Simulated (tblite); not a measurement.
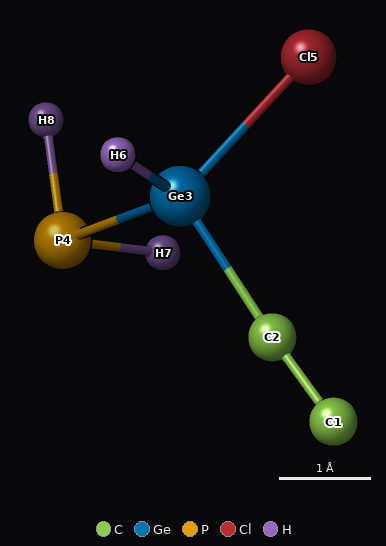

**Figure 1.** The input geometry (ball-and-stick view, seen at a tilt; atoms are numbered from 1 in the order of the input). Sticks mark near contacts.

## Run report: C2H3ClGeP, property calculation

- system: C2H3ClGeP, multiplicity 2
- method: GFN1-xTB, R-SCC (tblite 0.8.0)

The geometry was optimised with GFN1-xTB.

The input (run.py):
```python
import json
import numpy as np
from tblite.interface import Calculator
from tblite.interface import symbols_to_numbers

symbols = list(map(str, np.loadtxt("geom.xyz", skiprows=2, usecols=0, dtype=str, ndmin=1)))
numbers = np.array(symbols_to_numbers(symbols))
positions = np.loadtxt("geom.xyz", skiprows=2, usecols=(1, 2, 3), ndmin=2) / 0.529177210903

def energy(solvent=None):
    xtb = Calculator("GFN1-xTB", numbers, positions, charge=0, uhf=1)
    xtb.set("verbosity", 0)
    if solvent:
        xtb.add("gbsa-solvation", solvent)
    return xtb.singlepoint()

res = energy()
solvents = ["dmso", "toluene", "thf", "acetone", "benzene", "ch2cl2"]
runs = [energy(s) for s in solvents]
print(f"gas phase: E = {res.get('energy'):.8f} Eh, dipole {np.linalg.norm(res.get('dipole')) * 2.541746:.3f} D")
print("solvent          dG(solv)/kJ/mol   dipole/D")
for s, x in zip(solvents, runs):
    print(f"{s:<14} {(x.get('energy') - res.get('energy')) * 2625.4996:12.4f} {np.linalg.norm(x.get('dipole')) * 2.541746:12.3f}")
out = {k: np.asarray(res.get(k)).tolist() for k in ("energy", "gradient", "charges", "dipole", "orbital-energies", "orbital-occupations")}
out.update(symbols=symbols, positions=(positions * 0.529177210903).tolist(), state_energies=[float(x.get("energy")) for x in runs], state_dipoles=[float(np.linalg.norm(x.get("dipole"))) for x in runs])
json.dump(out, open("results.json", "w"))
```

File geom.xyz:
```
8

C      2.727379    -1.365638    -0.202085
C      1.738257    -0.704295    -0.010178
Ge     0.299742     0.489498     0.335227
P     -1.602600    -0.756520     0.448697
Cl     0.180734     1.813586    -1.359902
H      0.633745     1.321404     1.509999
H     -1.524133    -1.108665    -0.896368
H     -2.453124     0.310631     0.174611
```

Hardware: 1 thread of Arm Neoverse N1, 24 GiB of memory available, shared host.

Run as:
```bash
python run.py
```

What the program printed:
```
gas phase: E = -14.29045690 Eh, dipole 3.232 D
solvent          dG(solv)/kJ/mol   dipole/D
dmso               -31.7215        4.158
toluene            -34.5645        3.889
thf                -37.3257        3.934
acetone            -31.4381        4.078
benzene            -34.5645        3.889
ch2cl2             -36.8261        3.997
```

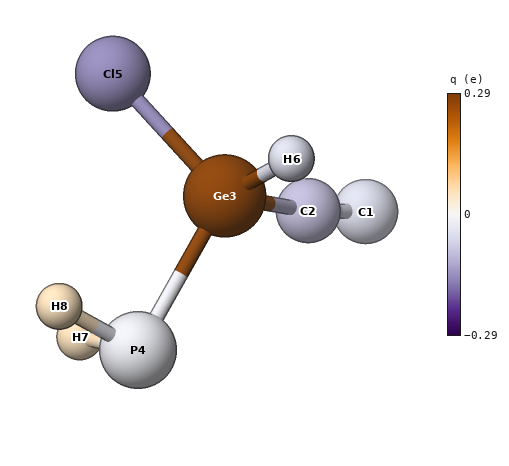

**Figure 2.** Mulliken charges, as the colour of each atom (ball-and-stick view, seen at a tilt; atoms are numbered from 1 in the order of the input). By element: C −0.10 to −0.06, Ge +0.27, P −0.02, Cl −0.15 and H −0.05 to +0.05 e.

Key numbers:

```csv
quantity,value
outcome,converged
total energy,−14.290457 hartree
basis functions,41
largest force,0.005 eV/Å
dipole moment,3.23 D
peak memory,0.11 GiB
```

Time and hardware: the tblite run behind this (8 atoms in its input) took 0.28 s of wall time on one thread of Arm Neoverse N1. The machine was shared with other jobs, which can slow a run.
